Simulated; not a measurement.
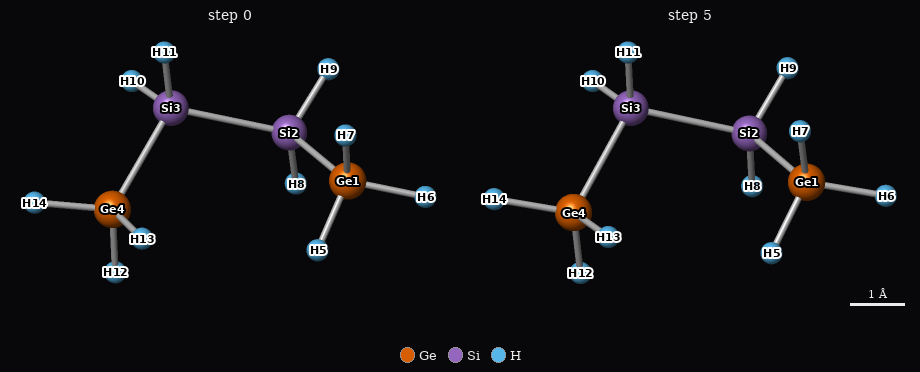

The structure of Ge$_{2}$Si$_{2}$H$_{10}$ before (left) and after (right) a relaxation, at one scale.

The picture is a ball-and-stick view, seen from a free direction.

The start comes from GFN2-xTB.

Level of theory: RKS PBE0-D4/def2-TZVP.

Input file:
```yaml
crystal:
  periodic: [false, false, false]
  atoms:
    - {symbol: Ge, position_ang: [-1.745730, 0.648100, 1.478380]}
    - {symbol: Si, position_ang: [-0.186720, -1.080370, 1.225520]}
    - {symbol: Si, position_ang: [1.584590, -0.418430, -0.133350]}
    - {symbol: Ge, position_ang: [0.814580, 0.350390, -2.206440]}
    - {symbol: H, position_ang: [-2.389220, 1.095860, 0.198550]}
    - {symbol: H, position_ang: [-2.920460, 0.386010, 2.375260]}
    - {symbol: H, position_ang: [-1.179570, 1.924340, 2.032200]}
    - {symbol: H, position_ang: [-0.893070, -2.241670, 0.666040]}
    - {symbol: H, position_ang: [0.258970, -1.501970, 2.559830]}
    - {symbol: H, position_ang: [2.546220, -1.503670, -0.366690]}
    - {symbol: H, position_ang: [2.363080, 0.665650, 0.482790]}
    - {symbol: H, position_ang: [-0.030710, -0.634130, -2.962670]}
    - {symbol: H, position_ang: [-0.071420, 1.559910, -2.131770]}
    - {symbol: H, position_ang: [1.849450, 0.749990, -3.217660]}
basis:
  gaussian: {orbitals: def2-TZVP}
hamiltonian: {xc: pbe0, dispersion: d4}
relax: {f_tol: 0.005, max_steps: 150}
```

Launched with:
```bash
dft run in.yaml --threads 4 --pin off --events-out ev --progress --plain --max-ram 11315MiB
```

Summarise the run.

Answer. Over 5 geometry steps the energy falls by 5.88 kcal/mol. The largest force component goes from 0.81 to 0.0028 eV/Å. The largest move after the best rigid fit is that of H13, 0.13 Å. By element the largest moves are H 0.13 Å, Ge 0.07 Å, Si 0.02 Å. Among the contacts that change: Ge1–Si2 2.341 → 2.380 Å, Ge1–H5 1.501 → 1.538 Å, Si2–H8 1.470 → 1.490 Å, Si2–Si3 2.329 → 2.335 Å. Among the angles between lasting bonds that change: Si2–Ge1–H6 117.2° → 111.2°, H5–Ge1–H6 103.1° → 108.5°, Si2–Ge1–H5 114.4° → 110.1°.

The PBE0-D4/def2-TZVP relaxation behind this (14 atoms in its input) needed 46 s of wall time on 4 threads of Arm Neoverse V2. The host was shared, and the program was a development build.
